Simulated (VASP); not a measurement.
# Nb on the Ru site in Ru, part 2 of 4

Aim: the formation energy and local structure of Nb on the Ru site in Ru.

VASP 6.6.1, plane waves and PAW; the level of theory is named at each step.

So far. Step 2 (The host at zero pressure): The run ended after 6 ionic steps, 0.013 eV below its first step, once forces and stress met EDIFFG = -0.02.

## (3) The supercell without the defect

Level of this step: PBEsol; plane waves and PAW (Ru) (VASP).

System of this step: Ru. The structure is hexagonal, space group P6_3/mmc (No. 194). The conventional cell has a = 2.686 Å, b = 2.686 Å, c = 4.233 Å, α = 90.00°, β = 90.00°, γ = 120.00°. Nearest to Ru lie 12 Ru at 2.62 to 2.69 Å.

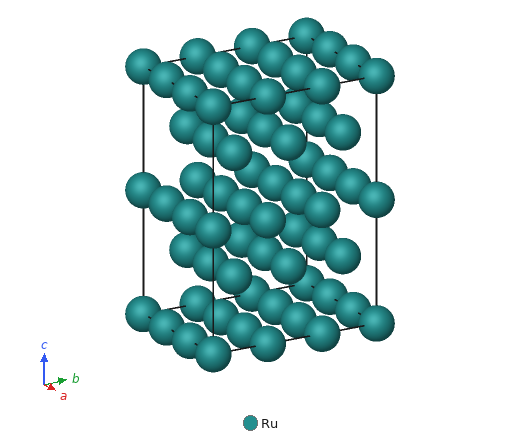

The cell of this step (ruthenium teal). Some periodic images of atoms are drawn too.

The same cell, mesh and cutoff without the defect give the energy to subtract and, in a gapped host, the band edges to count from, so that most errors cancel.

INCAR

```
SYSTEM = Ru
PREC = Normal
ENCUT = 300
EDIFF = 1E-05
NELM = 120
ISMEAR = 1
SIGMA = 0.2
LREAL = Auto
ALGO = Fast
GGA = PS
NBANDS = 176
LASPH = .TRUE.
LORBIT = 11
LWAVE = .FALSE.
LCHARG = .FALSE.
KPAR = 4
NCORE = 2
```

POSCAR

```
Ru
1.0
    8.0578742850      0.0000000000      0.0000000000
   -4.0289371425      6.9783238314      0.0000000000
    0.0000000000      0.0000000000      8.4663850382
Ru
36
Direct
    0.0000000000      0.0000000000      0.0000000000
    0.0000000000      0.0000000000      0.5000000000
    0.0000000000      0.3333333333      0.0000000000
    0.0000000000      0.3333333333      0.5000000000
    0.0000000000      0.6666666667      0.0000000000
    0.0000000000      0.6666666667      0.5000000000
    0.3333333333      0.0000000000      0.0000000000
    0.3333333333      0.0000000000      0.5000000000
    0.3333333333      0.3333333333      0.0000000000
    0.3333333333      0.3333333333      0.5000000000
    0.3333333333      0.6666666667      0.0000000000
    0.3333333333      0.6666666667      0.5000000000
    0.6666666667      0.0000000000      0.0000000000
    0.6666666667      0.0000000000      0.5000000000
    0.6666666667      0.3333333333      0.0000000000
    0.6666666667      0.3333333333      0.5000000000
    0.6666666667      0.6666666667      0.0000000000
    0.6666666667      0.6666666667      0.5000000000
    0.1111111111      0.2222222222      0.2500000000
    0.1111111111      0.2222222222      0.7500000000
    0.1111111111      0.5555555556      0.2500000000
    0.1111111111      0.5555555556      0.7500000000
    0.1111111111      0.8888888889      0.2500000000
    0.1111111111      0.8888888889      0.7500000000
    0.4444444444      0.2222222222      0.2500000000
    0.4444444444      0.2222222222      0.7500000000
    0.4444444444      0.5555555556      0.2500000000
    0.4444444444      0.5555555556      0.7500000000
    0.4444444444      0.8888888889      0.2500000000
    0.4444444444      0.8888888889      0.7500000000
    0.7777777778      0.2222222222      0.2500000000
    0.7777777778      0.2222222222      0.7500000000
    0.7777777778      0.5555555556      0.2500000000
    0.7777777778      0.5555555556      0.7500000000
    0.7777777778      0.8888888889      0.2500000000
    0.7777777778      0.8888888889      0.7500000000
```

KPOINTS

```
Automatic mesh
0
Gamma
5 5 4
0 0 0
```

The projector-augmented-wave data sets are Ru (PBE family, release 64).

On the command line:

```bash
$ mpirun -np 8 vasp_std
```

The log of the run:

```text
[banner, memory and clock lines left out]
running    8 mpi-ranks, on    1 nodes
 distrk:  each k-point on    2 cores,    4 groups
 distr:  one band on    2 cores,    1 groups

 POSCAR found type information on POSCAR Ru
 POSCAR found :  1 types and      36 ions
 [... a notice as in an earlier step ...]

 LDA part: xc-table for (Slater+PW92), standard interpolation
 POSCAR, INCAR and KPOINTS ok, starting setup
 FFT: planning ... GRIDC
 FFT: planning ... GRID_SOFT
 FFT: planning ... GRID
 WAVECAR not read
 entering main loop
       N       E                     dE             d eps       ncg     rms          rms(c)
DAV:   1     0.127415551191E+04    0.12742E+04   -0.94371E+04  5384   0.101E+03
DAV:   2    -0.268163937510E+03   -0.15423E+04   -0.14428E+04  5424   0.273E+02
DAV:   3    -0.389357674129E+03   -0.12119E+03   -0.11435E+03  7888   0.640E+01
DAV:   4    -0.395602728341E+03   -0.62451E+01   -0.60801E+01  6896   0.144E+01
DAV:   5    -0.395855246245E+03   -0.25252E+00   -0.25008E+00  7320   0.288E+00    0.837E+01
RMM:   6    -0.370850031797E+03    0.25005E+02   -0.50583E+01  5300   0.196E+01    0.271E+01
RMM:   7    -0.367480850968E+03    0.33692E+01   -0.26079E+01  5525   0.109E+01    0.103E+00
RMM:   8    -0.367539244129E+03   -0.58393E-01   -0.34772E+00  6101   0.328E+00    0.163E+00
RMM:   9    -0.367537437256E+03    0.18069E-02   -0.74683E-01  6577   0.113E+00    0.728E-01
RMM:  10    -0.367512489964E+03    0.24947E-01   -0.38166E-01  5842   0.174E+00    0.113E+00
RMM:  11    -0.367505251180E+03    0.72388E-02   -0.46664E-02  6499   0.442E-01    0.390E-01
RMM:  12    -0.367505047032E+03    0.20415E-03   -0.18450E-02  6626   0.276E-01    0.544E-02
RMM:  13    -0.367505429479E+03   -0.38245E-03   -0.41559E-03  7481   0.865E-02    0.168E-02
RMM:  14    -0.367505455099E+03   -0.25620E-04   -0.54179E-04  7124   0.329E-02    0.555E-03
RMM:  15    -0.367505467317E+03   -0.12219E-04   -0.81198E-05  5403   0.146E-02    0.769E-03
RMM:  16    -0.367505465821E+03    0.14956E-05   -0.22411E-05  4041   0.105E-02
   1 F= -.36750547E+03 E0= -.36750891E+03  d E =0.103442E-01
```

Elapsed: 1.9 min, on 8 MPI ranks of AMD EPYC 7R43, shared host; peak memory 2.4 GiB; 15 min of CPU time.

Parts of OUTCAR (step 3):

```text
  LATTYP: Found a hexagonal cell.
 ALAT       =     8.0578742850
 C/A-ratio  =     1.0506970869

 Found     15 irreducible k-points:

   k-points           NKPTS =     15   k-points in BZ     NKDIM =     15   number of bands    NBANDS=    176

   dimension x,y,z NGX =    36 NGY =   36 NGZ =   36
   dimension x,y,z NGXF=    72 NGYF=   72 NGZF=   72

   ENCUT  =  300.0 eV  22.05 Ry    4.70 a.u.  11.38 11.38 11.96*2*pi/ulx,y,z

   NELECT =     288.0000    total number of electrons

 E-fermi :  12.9011

 k-point     1 :       0.0000    0.0000    0.0000
  band No.  band energies     occupation
    ...
    133      11.6688      2.00000
    134      11.6688      2.00000
    135      11.6688      2.00000
    136      11.8005      2.00000
    137      11.8005      2.00000
    138      13.0854     -0.02983
    139      13.0854     -0.02983
    140      13.0854     -0.02984
    141      13.0854     -0.02984
    142      13.0854     -0.02984
    ...

 k-point     2 :       0.2000   -0.0000    0.0000
  band No.  band energies     occupation
    ...
    141      12.6652      2.07025
    142      12.7418      1.97844
    143      12.8298      1.56330
    144      12.8298      1.56330
    145      12.8301      1.56112
    146      13.4659     -0.00048
    147      13.4659     -0.00048
    148      13.5033     -0.00018
    149      13.5033     -0.00018
    150      13.5147     -0.00013
    ...

  Total       -4.8692586     -4.8692586      3.4552588      0.0000000      0.0000000      0.0000000
  in kB      -16.3871641    -16.3871641     11.6284424      0.0000000      0.0000000      0.0000000
  external PRESSURE =      -7.0486286 kB  Pullay stress =       0.0000000 kB

  energy-cutoff  :      300.00
  volume of cell :      476.07
      direct lattice vectors                 reciprocal lattice vectors
     8.057874285  0.000000000  0.000000000     0.124102209  0.071650444  0.000000000
    -4.028937143  6.978323831  0.000000000     0.000000000  0.143300888  0.000000000
     0.000000000  0.000000000  8.466385038     0.000000000  0.000000000  0.118114165

 POSITION                                       TOTAL-FORCE (eV/Angst)
 -----------------------------------------------------------------------------------
      0.00000      0.00000      0.00000        -0.000000      0.000000      0.000000
      0.00000      0.00000      4.23319         0.000000      0.000000     -0.000000
     -1.34298      2.32611      0.00000        -0.000000      0.000000     -0.000000
     -1.34298      2.32611      4.23319         0.000000     -0.000000     -0.000000
     -2.68596      4.65222      0.00000        -0.000000      0.000000      0.000000
     -2.68596      4.65222      4.23319         0.000000      0.000000     -0.000000
      2.68596      0.00000      0.00000        -0.000000     -0.000000      0.000000
      2.68596      0.00000      4.23319         0.000000     -0.000000      0.000000
      1.34298      2.32611      0.00000        -0.000000      0.000000     -0.000000
      1.34298      2.32611      4.23319         0.000000      0.000000     -0.000000
     -0.00000      4.65222      0.00000        -0.000000      0.000000     -0.000000
     -0.00000      4.65222      4.23319         0.000000      0.000000      0.000000
      5.37192      0.00000      0.00000        -0.000000      0.000000     -0.000000
      5.37192      0.00000      4.23319         0.000000     -0.000000      0.000000
      4.02894      2.32611      0.00000        -0.000000      0.000000     -0.000000
      4.02894      2.32611      4.23319         0.000000     -0.000000     -0.000000
      2.68596      4.65222      0.00000        -0.000000      0.000000      0.000000
      2.68596      4.65222      4.23319         0.000000      0.000000      0.000000
      0.00000      1.55074      2.11660        -0.000000      0.000000     -0.000000
      0.00000      1.55074      6.34979         0.000000     -0.000000     -0.000000
     -1.34298      3.87685      2.11660        -0.000000     -0.000000      0.000000
     -1.34298      3.87685      6.34979         0.000000     -0.000000      0.000000
     -2.68596      6.20295      2.11660        -0.000000     -0.000000      0.000000
     -2.68596      6.20295      6.34979         0.000000     -0.000000     -0.000000
      2.68596      1.55074      2.11660        -0.000000     -0.000000     -0.000000
      2.68596      1.55074      6.34979         0.000000     -0.000000     -0.000000
      1.34298      3.87685      2.11660        -0.000000     -0.000000      0.000000
      1.34298      3.87685      6.34979         0.000000     -0.000000      0.000000
     -0.00000      6.20295      2.11660        -0.000000     -0.000000      0.000000
     -0.00000      6.20295      6.34979         0.000000      0.000000     -0.000000
      5.37192      1.55074      2.11660        -0.000000      0.000000     -0.000000
      5.37192      1.55074      6.34979         0.000000     -0.000000     -0.000000
      4.02894      3.87685      2.11660        -0.000000     -0.000000      0.000000
      4.02894      3.87685      6.34979         0.000000     -0.000000     -0.000000
      2.68596      6.20295      2.11660        -0.000000      0.000000      0.000000
      2.68596      6.20295      6.34979         0.000000     -0.000000      0.000000
 -----------------------------------------------------------------------------------
    total drift:                                0.000000     -0.000000     -0.000000

  FREE ENERGIE OF THE ION-ELECTRON SYSTEM (eV)
  ---------------------------------------------------
  free  energy   TOTEN  =      -367.5054658215 eV

  energy  without entropy=     -367.5158100571  energy(sigma->0) =     -367.50891390

 total charge
# of ion       s       p       d       tot
------------------------------------------
    1        0.653   0.854   6.639   8.147
    2        0.653   0.854   6.639   8.147
    3        0.653   0.854   6.639   8.147
    4        0.653   0.854   6.639   8.147
    5        0.653   0.854   6.639   8.147
    6        0.653   0.854   6.639   8.147
    7        0.653   0.854   6.639   8.147
    8        0.653   0.854   6.639   8.147
    9        0.653   0.854   6.639   8.147
   10        0.653   0.854   6.639   8.147
   11        0.653   0.854   6.639   8.147
   12        0.653   0.854   6.639   8.147
   13        0.653   0.854   6.639   8.147
   14        0.653   0.854   6.639   8.147
   15        0.653   0.854   6.639   8.147
   16        0.653   0.854   6.639   8.147
   17        0.653   0.854   6.639   8.147
   18        0.653   0.854   6.639   8.147
   19        0.653   0.854   6.639   8.147
   20        0.653   0.854   6.639   8.147
   21        0.653   0.854   6.639   8.147
   22        0.653   0.854   6.639   8.147
   23        0.653   0.854   6.639   8.147
   24        0.653   0.854   6.639   8.147
   25        0.653   0.854   6.639   8.147
   26        0.653   0.854   6.639   8.147
   27        0.653   0.854   6.639   8.147
   28        0.653   0.854   6.639   8.147
   29        0.653   0.854   6.639   8.147
   30        0.653   0.854   6.639   8.147
   31        0.653   0.854   6.639   8.147
   32        0.653   0.854   6.639   8.147
   33        0.653   0.854   6.639   8.147
   34        0.653   0.854   6.639   8.147
   35        0.653   0.854   6.639   8.147
   36        0.653   0.854   6.639   8.147
--------------------------------------------------
tot         23.522  30.751 239.014 293.287

[... 2 parts as in an earlier step ...]

[... 7 further parts left out ...]
```

Numbers from this step:

* electronic steps: 16
* electrons: 288
* free energy (TOTEN): -367.5055 eV
* energy at zero smearing: -367.5089 eV
* Fermi energy: 12.90 eV

The host is treated as a metal, as its relaxation found a gap under 0.3 eV or none, and only the neutral defect is run.

(Continued in part 3 of 4.)

[Lines on the potential files, build, host, timing and source positions are cut from VASP's logs without a mark.]

[Logs are printed without paths, hosts, clocks, repeated set-up lines and the standing remarks that a program may print on its own settings, such as how far it seeks lower states.]

[Hosts, paths, dates, database ids (printed as entryN), source tags and the programs' standing remarks are cut or masked in the printed files.]

[Runs that stopped without an error message from VASP are left out.]

[In band tables of VASP the shares of atoms and orbitals are scaled to a sum of 1 inside the atoms' spheres.]
